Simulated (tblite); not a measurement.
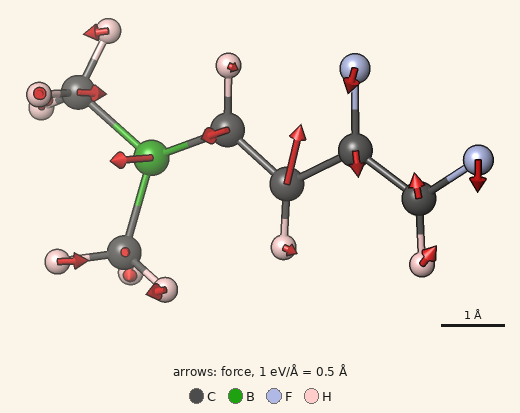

Starting geometry of C6H9BF2 with the computed forces as red arrows. A ball-and-stick model, seen at a tilt.

Level of theory: GFN2-xTB geometry optimisation, gas phase in tblite 0.8.0. 

> What follows when this structure is relaxed?

It isn't relaxed: the largest force vector, on a C atom, is 2.10 eV/Å. The final displacements have little in common with the starting forces (cosine between the two patterns 0.27). The energy falls by 56.3 kJ/mol in 112 geometry steps. The largest move after the best rigid fit is that of an H atom, 0.47 Å. By element the largest moves are H 0.47 Å, B 0.32 Å, F 0.30 Å, C 0.28 Å. Some distances before and after: C–H 1.118 → 1.087 Å, C–F 1.359 → 1.337 Å, C–C 1.463 → 1.445 Å, C–H 1.094 → 1.078 Å. Bond angles that change, for instance: F–C–H 122.7° → 113.2°, C–C–H 123.5° → 114.6°, C–C–C 116.2° → 124.2°. Among other motions, groups turn about B–C by about 25°.

Timing: the GFN2-xTB geometry optimisation behind this (18 atoms in its input) needed 1.1 s on one thread of Arm Neoverse N1, with a peak memory of 0.18 GiB. The host was shared with other jobs.
